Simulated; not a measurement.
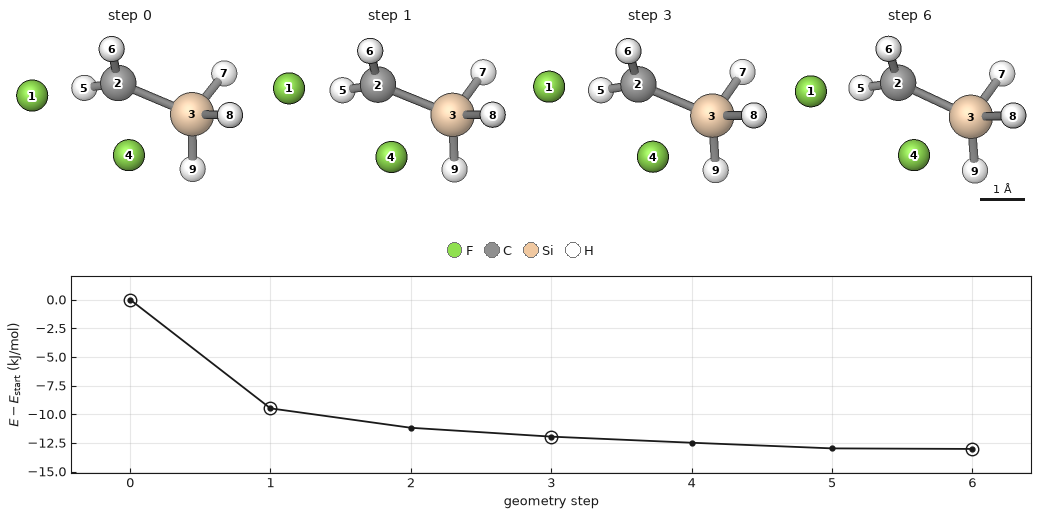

Frames of a constrained relaxation of CH$_{5}$F$_{2}$Si (charge −1), marked on the history of the run. Style: ball-and-stick. Shown at a tilt.

The reaction that was planned forms C2–F4 and breaks F1–C2 (atoms numbered from 1 in input order).

Method: RKS PBE0-D4/def2-SVPD.

Input file:
```yaml
crystal:
  periodic: [false, false, false]
  atoms:
    - {symbol: F, position_ang: [-1.652300, -1.780100, 1.411700]}
    - {symbol: C, position_ang: [-0.775200, -0.233300, 0.034200]}
    - {symbol: Si, position_ang: [0.779100, 0.660300, -0.484200]}
    - {symbol: F, position_ang: [0.743400, -0.798900, 1.068800]}
    - {symbol: H, position_ang: [-1.149200, -1.059300, -0.537200]}
    - {symbol: H, position_ang: [-1.483700, 0.226500, 0.693100]}
    - {symbol: H, position_ang: [0.416700, 1.604600, -1.606300]}
    - {symbol: H, position_ang: [1.324100, 1.568200, 0.526800]}
    - {symbol: H, position_ang: [1.797000, -0.188000, -1.106800]}
basis:
  gaussian: {orbitals: def2-SVPD}
total_charge: -1
hamiltonian: {xc: pbe0, dispersion: d4}
relax: {f_tol: 0.04, max_steps: 150, escape_saddle: false, constraints: [{distance: [1, 3]}, {distance: [0, 1]}]}
```

Launched with:
```bash
dft run in.yaml --threads 4 --pin off --events-out ev --progress --plain --max-ram 9574MiB
```

Q: Describe the path.

A: After 6 geometry steps the energy has fallen by 13.0 kJ/mol. The largest force component left free by the constraints goes from 0.59 to 0.036 eV/Å. F4 moves most after the best rigid fit: 0.13 Å. Largest moves by element: F 0.13 Å, Si 0.08 Å, H 0.08 Å, C 0.01 Å. Among the contacts that change: Si3–F4 2.131 → 1.944 Å, Si3–H7 1.511 → 1.549 Å, Si3–H8 1.464 → 1.501 Å, C2–H5 1.072 → 1.091 Å. Among the angles between lasting bonds that change: H5–C2–H6 115.3° → 109.8°, C2–Si3–H7 107.8° → 103.2°, Si3–C2–H5 120.8° → 124.7°. Cost: 13 s on 4 threads of Arm Neoverse V1, on a shared host. From step 0 to 1: F1 moves most (0.19 Å), energy −9.49 kJ/mol. From step 1 to 3: H5 moves most (0.05 Å), energy −2.47 kJ/mol. From step 3 to 6: F1 moves most (0.13 Å), energy −1.07 kJ/mol.
